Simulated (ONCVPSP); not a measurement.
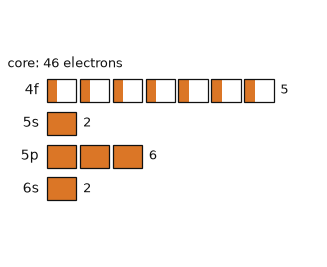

**Figure 1.** The valence shells of the reference configuration: a box for each of the 2l + 1 orbitals, shaded by the share of the shell that is filled, with the electron count at the right.

## Pseudopotential generation, with input and output: Pm

System: promethium (Pm, Z = 61), core [Kr] 4d10, reference valence 4f5 5s2 5p6 6s2, valence charge 15.
Method: ONCV potential, BLYP, scalar-relativistic, made with ONCVPSP 4.0.1.

**Key numbers**

- outcome: generated, with a ghost state
- cutoffs needed: 66 Ha and 75 Ha (the cutoffs at which the residual kinetic energy of the hardest occupied pseudo-wave falls to 1 and 0.1 mHa per electron)
- ghost test: GHOST(-) flagged for s at -124.5 eV; GHOST(+) flagged for p at 83.9 eV
- configuration tests: 3 of 4 tests not solved
- rms error of d²Exc/dni dnj: 7.94 mHa without and 6.82 mHa with the model core
- largest excitation error among the tests solved: +10 meV (all-electron minus pseudo) for 4f5 5s2 5p6 6s1
- clearest signs, in the scattering phases, of states that the all-electron atom lacks: p near 3.1 Ha, d near 3.0 Ha
- range over which the phases arctan(r R′/R) at the test radius agree within 0.05 rad (a looser test near the poles than one of phase shifts): s: over the whole range computed; p: up to about 3.0 Ha; d: up to about 1.4 Ha; f: up to about 1.8 Ha
- hardware: 1 CPU thread, shared host
- wall time: 5.5 s

**Notes**

The potential has a bound ghost state, so it can't be used as it stands. Warnings of the program, in the generation or the tests: wellstate: moderately localized bound state found for n= 5 l= 2.

**The input**
```
# ATOM AND REFERENCE CONFIGURATION
# atsym  z   nc   nv     iexc    psfile
  Pm 61.00    9    4  -106131      upf
#
#   n    l    f
    1    0    2.00
    2    0    2.00
    2    1    6.00
    3    0    2.00
    3    1    6.00
    3    2   10.00
    4    0    2.00
    4    1    6.00
    4    2   10.00
    4    3    5.00
    5    0    2.00
    5    1    6.00
    6    0    2.00
#
# PSEUDOPOTENTIAL AND OPTIMIZATION
# lmax
    3
#
#   l,   rc,      ep,       ncon, nbas, qcut
    0    2.00    0.00    4    7    6.00
    1    2.35    0.00    5   10    5.30
    2    2.45    0.10    4    7    3.80
    3    1.30    0.00    3    8   12.30
#
# LOCAL POTENTIAL
# lloc, lpopt,  rc(5),   dvloc0
    4    5    1.15   -1.00
#
# VANDERBILT-KLEINMAN-BYLANDER PROJECTORs
# l, nproj, debl
    0    2    2.40
    1    2    2.10
    2    1    1.50
    3    1    0.50
#
# MODEL CORE CHARGE
# icmod, fcfact, rcfact
    3    2.00    1.00
#
# LOG DERIVATIVE ANALYSIS
# epsh1, epsh2, depsh
   -3.00    5.00    0.02
#
# OUTPUT GRID
# rlmax, drl
    6.00    0.01
#
# TEST CONFIGURATIONS
# ncnf
    4
# nvcnf
#   n    l    f
    4
    4    3    5.00
    5    0    2.00
    5    1    6.00
    6    0    1.00
#
    4
    4    3    5.00
    5    0    2.00
    5    1    6.00
    6    0    0.00
#
    4
    4    3    4.00
    5    0    2.00
    5    1    6.00
    6    0    0.00
#
    5
    4    3    4.00
    5    0    2.00
    5    1    6.00
    6    0    2.00
    5    2    1.00
#
```

Command:
```bash
oncvpsp.x < Pm.dat > Pm.out
```

**The program's output (extracts)**
```
ONCVPSP  (Optimized Norm-Conservinng Vanderbilt PSeudopotential)
scalar-relativistic version 4.0.1

#   n    l    f        energy (Ha)
    1    0    2.00    -1.6548219E+03
    2    0    2.00    -2.6904727E+02
    2    1    6.00    -2.4026888E+02
    3    0    2.00    -5.8654887E+01
    3    1    6.00    -4.9620799E+01
    3    2   10.00    -3.7238700E+01
    4    0    2.00    -1.1649445E+01
    4    1    6.00    -8.6851865E+00
    4    2   10.00    -4.5005063E+00
    4    3    5.00    -7.0719077E-02
    5    0    2.00    -1.5299533E+00
    5    1    6.00    -8.2376552E-01
    6    0    2.00    -1.2516370E-01

Reference configufation results
  iterations    43
  all-electron total energy (Ha)   -1.00213483D+04

Begin loop to  construct optimized pseudo wave functions
and semi-local pseudopoentials for all angular momenta

Calculating optimized projector #   1

 for l=   0

    Fraction of norm inside rc  0.877824
    Optimizing pswf for qcut=   6.00 a_B^-1,  ecut=  18.00 Ha
    Residual kinetic energy error=  5.45D-06 Ha

    Energy error per electron        Cutoff
         Ha          eV             Ha
         0.01000     0.27211       10.25
         0.00100     0.02721       13.17
         0.00010     0.00272       15.51
         0.00001     0.00027       17.46

Calculating optimized projector #   2

 for l=   0

    Fraction of norm inside rc  0.041005
    Optimizing pswf for qcut=   6.00 a_B^-1,  ecut=  18.00 Ha
    Residual kinetic energy error=  2.75D-06 Ha

    Energy error per electron        Cutoff
         Ha          eV             Ha
         0.01000     0.27211        7.41
         0.00100     0.02721       11.50
         0.00010     0.00272       14.47
         0.00001     0.00027       16.76

   Wellstate for l =  1  n =  7
     eigenvalue =   1.2762
     asymptotic potential =   1.7762
     half-point radius =  4.5224

Calculating optimized projector #   1

 for l=   1

    Fraction of norm inside rc  0.865591
    Optimizing pswf for qcut=   5.30 a_B^-1,  ecut=  14.05 Ha
    Residual kinetic energy error=  2.16D-05 Ha

    Energy error per electron        Cutoff
         Ha          eV             Ha
         0.01000     0.27211        4.30
         0.00100     0.02721        8.64
         0.00010     0.00272       12.11
         0.00001     0.00027       26.19

Calculating optimized projector #   2

 for l=   1

    Fraction of norm inside rc  0.146305
    Optimizing pswf for qcut=   5.30 a_B^-1,  ecut=  14.05 Ha
    Residual kinetic energy error=  9.16D-05 Ha

    Energy error per electron        Cutoff
         Ha          eV             Ha
         0.01000     0.27211        4.67
         0.00100     0.02721       10.42
         0.00010     0.00272       14.14
         0.00001     0.00027       44.28

WARNING wellstate: moderately localized bound state found for n= 5 l=  2
WARNING scattering state with energy  0.05000000
WARNING will be used for the first projector

   Wellstate for l =  2  n =  6
     eigenvalue =   0.0500
     asymptotic potential =   0.5500
     half-point radius = 25.1950

Calculating optimized projector #   1

 for l=   2

    Fraction of norm inside rc  0.057803
    Optimizing pswf for qcut=   3.80 a_B^-1,  ecut=   7.23 Ha
    Residual kinetic energy error=  7.94D-05 Ha

    Energy error per electron        Cutoff
         Ha          eV             Ha
         0.01000     0.27211        3.06
         0.00100     0.02721        5.16
         0.00010     0.00272        7.14
         0.00001     0.00027       14.69

Calculating optimized projector #   1

 for l=   3

    Fraction of norm inside rc  0.744260
    Optimizing pswf for qcut=  12.28 a_B^-1,  ecut=  75.45 Ha
    Residual kinetic energy error=  8.37D-05 Ha

    Energy error per electron        Cutoff
         Ha          eV             Ha
         0.01000     0.27211       57.35
         0.00100     0.02721       65.62
         0.00010     0.00272       75.45

Construct Vanderbilt / Kleinmman-Bylander projectors

B matrix Hermiticity error, ll=   0
   1   2    1.0117E-04

  Orthonormal projector coefficients  1.2561E+01  1.1512E+00

B matrix Hermiticity error, ll=   1
   1   2   -1.9045E-04

  Orthonormal projector coefficients  9.3360E+00  9.1712E-01

Model core correction analysis
  based on d2Exc/dn_idn_j

d2excae - all-electron derivatives

   -1.686223D-02   -1.251891D-02   -9.890389D-03   -1.725246D-03
   -1.251870D-02   -2.375919D-02   -2.088461D-02   -1.808024D-03
   -9.890186D-03   -2.088458D-02   -2.105308D-02   -3.083584D-03
   -1.724963D-03   -1.807846D-03   -3.083023D-03   -2.072572D-02

d2excps - pseudofunction derivatives with no core correction

   -4.527930D-02   -2.037228D-02   -1.498292D-02   -2.449826D-03
   -2.037231D-02   -2.733400D-02   -2.315882D-02   -2.070854D-03
   -1.498298D-02   -2.315892D-02   -2.221040D-02   -3.269887D-03
   -2.449622D-03   -2.070699D-03   -3.269333D-03   -2.075259D-02

rms 2nd derivative error    7.939130E-03

rmatch, rhocmatch    1.0132    7.8516

Teter function model core charge with specified parameters

d2excps - pseudofunction derivatives with core correction

   -4.085046D-02   -1.971436D-02   -1.457449D-02   -2.380427D-03
   -1.971443D-02   -2.704842D-02   -2.296112D-02   -2.044329D-03
   -1.457454D-02   -2.296121D-02   -2.208261D-02   -3.253227D-03
   -2.380214D-03   -2.044174D-03   -3.252672D-03   -2.074990D-02

rms 2nd derivative error    6.820940E-03

Pseudoatom total energy  -67.390831

Diagnostic tests using Vanderbilt-Kleinman-Bylander pseudopotentials
  1 or more projectors used as specified by nproj input data

   l    rcore       rmatch      e in        delta e   norm test  slope test

   0   2.0037899   2.0646293  -1.5299533   0.0000001   1.0001213   1.0001237
   0   2.0037899   2.0646293  -0.1251637   0.0000018   1.0000355   1.0000300

   1   2.3550366   2.4265406  -0.8237655  -0.0000011   1.0000665   1.0000707
   1   2.3550366   2.4265406   1.2762345   0.0000205   1.0001976   1.0001976

   2   2.4557465   2.5303082   0.0500000   0.0000008   1.0000008   1.0000008

   3   1.3025595   1.3421080  -0.0707191  -0.0001012   0.9999868   0.9997933

 Testing for bound ghosts
   n   l    E NL Schr. Eq   E Basis Diag.   E Cutoff

       0                       -4.574983     47.21  WARNING - GHOST(-)
   1   0       -1.529953       -1.529946     47.21
   2   0       -0.125162       -0.061100     47.21

   2   1       -0.823767       -0.823760     90.35

   3   2       -0.060872       -0.052639     30.50

   4   3       -0.070820       -0.064429    174.52

 Testing for highly-localized positive-energy ghosts
       l    <radius>/rc     E Basis Diag.   E Cutoff

       1        0.344368        3.085096     90.35  WARNING - GHOST(+)

Test configuration 0

   n   l     f        eae           eps        diff
   1   0  2.0000-1654.82192831
   2   0  2.0000 -269.04726811
   2   1  6.0000 -240.26888006
   3   0  2.0000  -58.65488743
   3   1  6.0000  -49.62079929
   3   2 10.0000  -37.23869972
   4   0  2.0000  -11.64944450
   4   1  6.0000   -8.68518647
   4   2 10.0000   -4.50050635
   4   3  5.0000   -0.07071908   -0.07082028   -1.01D-04
   5   0  2.0000   -1.52995327   -1.52995316    1.08D-07
   5   1  6.0000   -0.82376552   -0.82376660   -1.07D-06
   6   0  2.0000   -0.12516370   -0.12516186    1.85D-06

    Total energies and differences
      AE_ref= -1.00213483D+04  AE_tst= -1.00213483D+04  dif=  0.00D+00
      PS_ref= -6.73908311D+01  PS_tst= -6.73908311D+01  dif=  1.42D-14
      PSP excitation error= -1.42D-14

Test configuration 1

   n   l     f        eae           eps        diff
   1   0  2.0000-1655.04529964
   2   0  2.0000 -269.26956721
   2   1  6.0000 -240.49132083
   3   0  2.0000  -58.87578727
   3   1  6.0000  -49.84172864
   3   2 10.0000  -37.45976046
   4   0  2.0000  -11.87086825
   4   1  6.0000   -8.90680970
   4   2 10.0000   -4.72245185
   4   3  5.0000   -0.29291172   -0.29316570   -2.54D-04
   5   0  2.0000   -1.75448571   -1.75432866    1.57D-04
   5   1  6.0000   -1.04752637   -1.04739430    1.32D-04
   6   0  1.0000   -0.30647845   -0.30644674    3.17D-05

    Total energies and differences
      AE_ref= -1.00213483D+04  AE_tst= -1.00211343D+04  dif=  2.14D-01
      PS_ref= -6.73908311D+01  PS_tst= -6.71772156D+01  dif=  2.14D-01
      PSP excitation error=  3.77D-04

Test configuration 2

sratom: WARNING failed to converge
run_config: WARNING  for AE atom,
 WARNING no output for configuration 3
run_config: WARNING self-consistency failed to converge

Test configuration 3

psatom: WARNING lschvkbb convergence error n,l,iter=   4   3   3
ea(ii),et,emin,emax -7.082028E-02 -7.790231E-02 -7.790231E-02 -7.790231E-02
run_config: WARNING for fully non-local PS atom, stg. 1
 WARNING no output for configuration 4

Test configuration 4

psatom: WARNING lschvkbb convergence error n,l,iter=   4   3   3
ea(ii),et,emin,emax -7.082028E-02 -7.790231E-02 -7.790231E-02 -7.790231E-02
run_config: WARNING for fully non-local PS atom, stg. 1
 WARNING no output for configuration 5
```

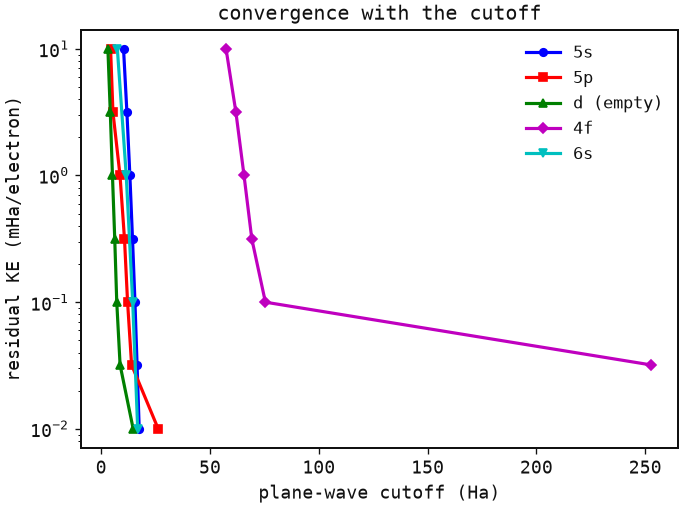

**Figure 2.** Residual kinetic energy of the pseudo-waves (the first of each channel, and further valence shells) beyond the plane-wave cutoff, as the generator prints it.

- Hardest wave at 1 mHa per electron: 4f, with rc = 1.30 bohr and qcut = 12.3 1/bohr. The optimisation minimises, but can't always remove, the kinetic energy above qcut²/2 = 75.6 Ha, and a larger rc would as a rule soften the wave at some cost in transferability.
- Cutoffs for 1 mHa per electron: 4f: 66 Ha; 5s: 13 Ha; 6s: 11 Ha; 5p: 8.6 Ha; d (empty): 5.2 Ha.
- Cutoffs for the occupied states: 66 Ha for 1 mHa and 75 Ha for 0.1 mHa per electron. The first is set by 4f. The potential isn't sound: its ghost test gives GHOST(-) flagged for s at -124.5 eV; GHOST(+) flagged for p at 83.9 eV.

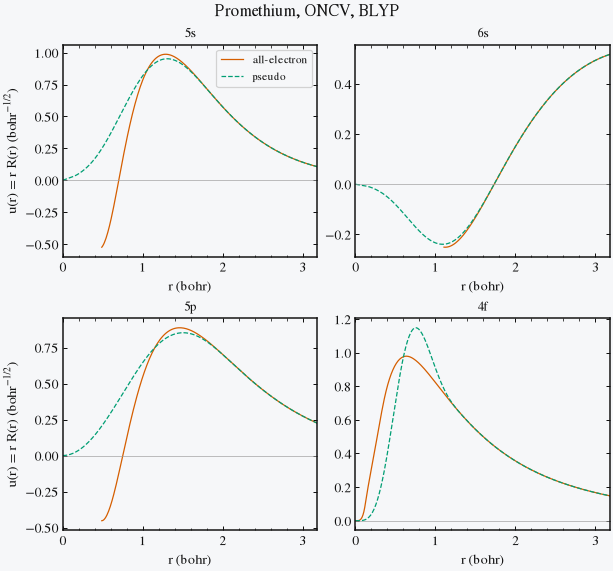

**Figure 3.** All-electron valence functions (solid) with their pseudo partners (dashed). The innermost oscillations of some all-electron curves aren't drawn. Reference configuration 4f5 5s2 5p6 6s2.

- Matching radii: 5s at 2.00 bohr; 6s at 2.00 bohr; 5p at 2.35 bohr; 4f at 1.30 bohr. The curves merge smoothly, so the plot gives these only roughly.
- Nodes of the pseudo-waves: 5s has no node; 6s has a node at about 1.7 bohr; 5p has no node; 4f has no node. A node in 6s is expected, since a lower shell of the same l is also in the valence and the two must stay orthogonal.
- Cutoffs needed: 66 Ha (loose) and 75 Ha (tight), as the cutoffs at which the residual kinetic energy of the hardest occupied pseudo-wave falls to 1 and 0.1 mHa per electron.

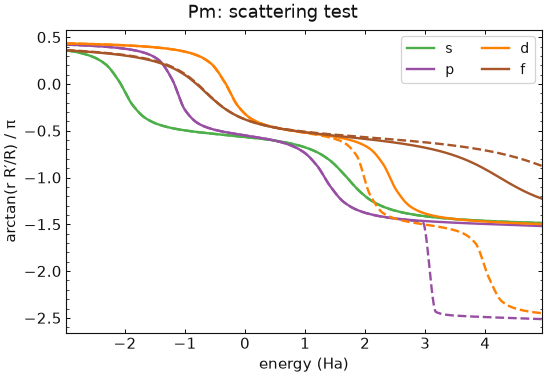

**Figure 4.** Unwrapped phase arctan(r R′/R) in units of π against energy, all-electron (solid) and pseudo (dashed); the pseudo phase is matched to the all-electron one at the reference energy. Here R(r) is the radial function. A near-vertical step is a level narrower than the spacing of the points behind the curves.

- Range over which the phases agree within 0.05 rad: s: over the whole range drawn; p: up to about 3.0 Ha; d: up to about 1.4 Ha; f: up to about 1.8 Ha.
- First channel to depart above its reference energy: the d channel: its phase error passes 0.05 rad 1.3 Ha above its reference energy, against 1.9 Ha for f.
